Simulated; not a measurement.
# LuPd: one candidate of a structure search

Where does this trial cell of LuPd go when cell and atoms are let free?

Computed with an electronic-structure code (DFT PBE, scalar-relativistic, plane waves, PAW, unless a step's input says otherwise).

1 further run of the same task is left out (it didn't finish).

**1. Starting point**

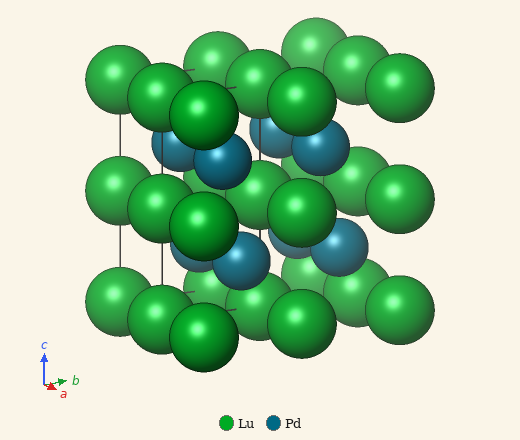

Start, viewed slightly off an axis; lutetium green, palladium blue. 2×2×1 cells are drawn. Atoms on the faces are drawn again on the opposite ones.

Coordinates:

```cif
data_structure
_symmetry_space_group_name_H-M 'P6_3/mmc'
_symmetry_Int_Tables_number 194
_cell_length_a 3.7414
_cell_length_b 3.7414
_cell_length_c 5.8372
_cell_angle_alpha 90.000
_cell_angle_beta 90.000
_cell_angle_gamma 120.000
_cell_volume 70.76
loop_
_atom_site_label
_atom_site_type_symbol
_atom_site_symmetry_multiplicity
_atom_site_Wyckoff_symbol
_atom_site_fract_x
_atom_site_fract_y
_atom_site_fract_z
_atom_site_occupancy
Lu1 Lu 2 a 0.00000 0.00000 0.00000 1
Pd1 Pd 2 c 0.33333 0.66667 0.25000 1
```

A structure generator made this guess: species swapped into a database cell of CrTe (P6_3/mmc, No. 194), with Lu on the Cr sites and Pd on the Te sites. The dimensions are guesses.

**2. A first look at the guess**

File input.yaml:

```yaml
crystal:
  lattice:
    - [3.74141475, 0.0, 0.0]
    - [-1.87070737, 3.24016022, 0.0]
    - [0.0, 0.0, 5.83720853]
  atoms:
    - { symbol: Lu, position: [0.0, 0.0, 0.0] }
    - { symbol: Lu, position: [0.0, 0.0, 0.5] }
    - { symbol: Pd, position: [0.33333333, 0.66666667, 0.25] }
    - { symbol: Pd, position: [0.66666667, 0.33333333, 0.75] }
basis:
  ecutwfc: 420
kpoints:
  mp_grid: { grid: [6, 6, 4] }
hamiltonian:
  xc: pbe
scf:
  occupations: { method: gaussian, width: 0.1 }
  lower_state_search: "off"
output:
  forces: true
  stress: true
  eigenvalues: true
```

Launch:

```console
$ dft run input.yaml --threads 1 --pin off --max-ram 2560MiB --backend cpu --events-out ev --progress --plain --runs-dir out
```

What it wrote (excerpt; [...] marks lines left out):

```text
Warning: RAYON_NUM_THREADS=1 ignored (pool sized by the plan → 1); use --threads N
[...]
Pseudopotentials: kind: paw
Pseudopotential: Lu, paw, valence charge 25, recommended cutoff 420 eV (normal), Lu.paw
Pseudopotential: Pd, paw, valence charge 18, recommended cutoff 420 eV (normal), Pd.paw
Functional definition: PBE
[...]
Crystal: 4 atoms, lattice volume = 70.763 Å³
Basis set: ecut = 420 eV, 1411 PW (Γ), exchange–correlation on 54×54×80 points (8 copies of the dense FFT grid, shifted against one another)
Bands: 52, of which v1, the nominal top of the filled ones, is band 43 counted from 1 (42 counted from 0)
Symmetry: 24 space group operations
Space group: P63/mmc (ITA 194), of the structure as read, at distance tolerance 4.1e-5 Å
[...]
SCF converged after 9 iterations
Free energy (F): -43410.596769 eV
[...]
E sigma→0 (E₀):  -43410.589736 eV
Entropy (-TS):   -0.014067 eV (-3.517 meV/atom)
Fermi energy:    20.247365 eV
[...]
--- Forces (eV/Å), atoms counted from 1 ---
  atom   1  Lu     0.00000000     0.00000000     0.00000000
  atom   2  Lu    -0.00000000    -0.00000000     0.00000000
  atom   3  Pd    -0.00000000     0.00000000     0.00000000
  atom   4  Pd     0.00000000    -0.00000000     0.00000000
[...]
--- Stress (GPa, compression-positive) ---
       33.307572      -0.000000      -0.000000
       -0.000000      33.307572       0.000000
       -0.000000       0.000000      51.196671
  P = ⅓ Tr σ = 39.2706 GPa (392.706 kbar)
--- Band table (eV; the first three rows and the last of 21) ---
[...]
```

It took 4.4 s on 1 thread of Arm Neoverse V2, shared host; peak memory 0.36 GiB.

From the probe: pressure 39.3 GPa, largest force 0.00 eV/Å, gap on this mesh none (metal). A cheap, loose relaxation comes first.

(Part 1 of 3 ends here.)
